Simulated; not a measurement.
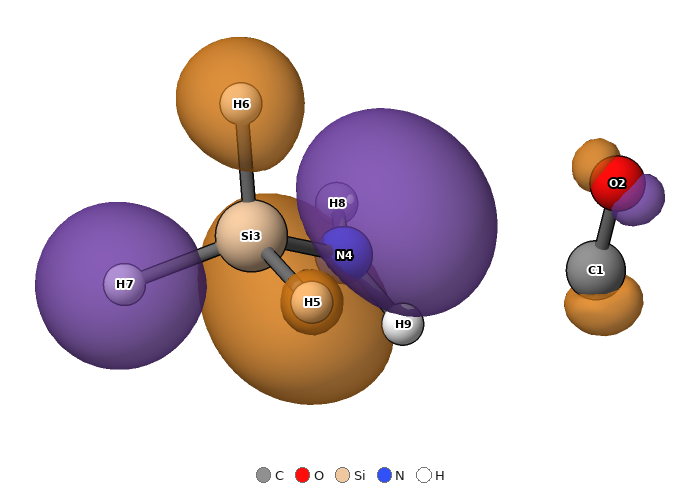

Figure. CH₅NOSi. The HOMO at ±0.08 Å⁻³ᐟ² (orange and purple are the two phases), seen from one side.

At this geometry the atoms fall into two loosely joined parts.

Theory: RKS B3LYP-D4/6-31G.

| atom | x (Å) | y (Å) | z (Å) |
| --- | --- | --- | --- |
| C | -0.0341 | -0.8966 | -2.5018 |
| O | -0.6745 | -0.0545 | -2.9694 |
| Si | 0.3166 | 0.7682 | 0.9356 |
| N | -0.2630 | -0.8565 | 0.5440 |
| H | 1.3430 | 1.1274 | -0.1015 |
| H | -0.8251 | 1.7478 | 0.8882 |
| H | 0.9658 | 0.9095 | 2.2926 |
| H | -1.1100 | -1.2488 | 0.9249 |
| H | 0.2814 | -1.4963 | -0.0128 |

Describe this orbital and give its energy.

By Hirshfeld shares it lies mainly on N4 (about 65 %) and H7 (about 5 %); largely a lone pair of N4. Its energy is −6.53 eV.

Timing: the B3LYP-D4/6-31G relaxation behind this (9 atoms in its input) took 73 s of wall time on one thread of Intel Xeon Platinum 8581C (Emerald Rapids), with a peak memory of 0.17 GiB. The host was shared with other jobs. The program was a development build.
